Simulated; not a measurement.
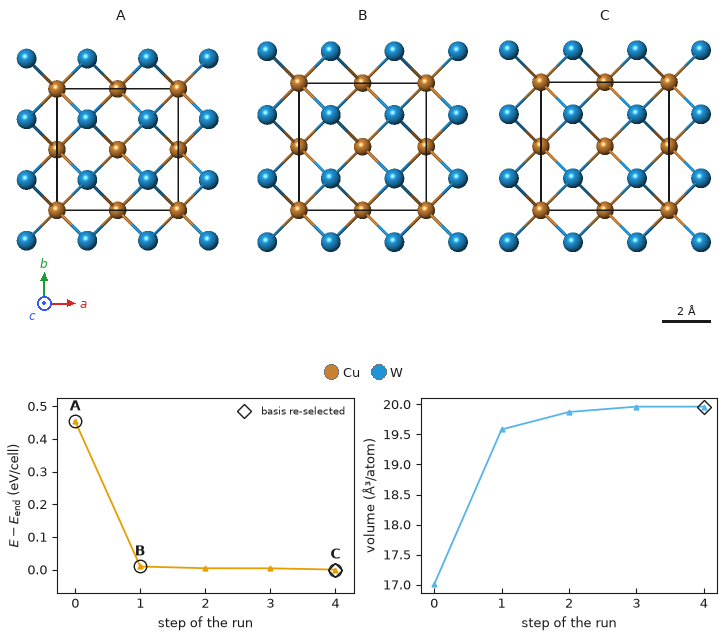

Frames of a relaxation of a crystal of CuW (a generated structure, set up in F-43m) (coarse preliminary run), marked on the history of the run. Style: ball-and-stick. Shown: the conventional cell (4 times the calculation's cell), along the c axis. Lengths and directions refer to the drawn axes.

These are results of DFT PBE, scalar-relativistic, plane waves, PAW, not measurements.

Input file:
```yaml
crystal:
  lattice:
    - [0.0, 2.57150523, 2.57150523]
    - [2.57150523, 0.0, 2.57150523]
    - [2.57150523, 2.57150523, 0.0]
  atoms:
    - { symbol: Cu, position: [0.0, 0.0, 0.0] }
    - { symbol: W, position: [0.25, 0.25, 0.25] }
basis:
  ecutwfc: 420
kpoints:
  mp_grid: { grid: [6, 6, 6] }
hamiltonian:
  xc: pbe
scf:
  occupations: { method: gaussian, width: 0.1 }
  lower_state_search: "off"
output:
  forces: true
  stress: true
  eigenvalues: true
relax:
  adjacent_minimum: "off"
  f_tol: 0.04
  max_steps: 70
  cell: { stress_tol: 0.4 }
```

Launched with:
```bash
dft run input.yaml --threads 1 --pin off --max-ram 2560MiB --backend cpu --events-out ev --progress --plain --runs-dir out
```

### Describe the path.

The energy falls by 0.453 eV per cell of the calculation in 3 accepted moves (4 points after the start). All forces vanish by symmetry, so only the cell relaxes. The pressure goes from 28.25 to 0.18 GPa. The SCF was repeated once at an unchanged geometry on a basis and grid sized afresh for the cell, which shifted the energy by 4.0 meV per cell of the calculation at most. No atom moves by more than 0.005 Å relative to the cell. Cell: a = b = c 5.143 → 5.425 Å (+5.5 %). Volume +17.4 %. Near-neighbour distances that change, for instance: Cu1–W2 2.227 → 2.349 Å. The space group stays F-43m (No. 216). The run took 11 s on 1 thread of Intel(R) Xeon(R) Platinum 8259CL CPU @ 2.50GHz (Skylake/Cascade Lake), on a shared host, peak memory 0.38 GiB. Energy changes below include the shifts from bases selected anew. From step 0 to 1: volume +15.2 %, energy −0.444 eV per cell of the calculation. From step 1 to 4: volume +1.9 %, energy −9.6 meV per cell of the calculation.

```json
{"step": "0", "E − E(0), meV/atom": "0.00", "pressure, GPa": "28.25", "volume, Å³/atom": "17.004", "note": ""}
{"step": "1", "E − E(0), meV/atom": "-221.86", "pressure, GPa": "2.49", "volume, Å³/atom": "19.582", "note": ""}
{"step": "2", "E − E(0), meV/atom": "-224.50", "pressure, GPa": "0.56", "volume, Å³/atom": "19.872", "note": ""}
{"step": "3", "E − E(0), meV/atom": "-224.62", "pressure, GPa": "0.00", "volume, Å³/atom": "19.961", "note": ""}
{"step": "4", "E − E(0), meV/atom": "-226.64", "pressure, GPa": "0.18", "volume, Å³/atom": "19.961", "note": "same geometry, new basis"}
```
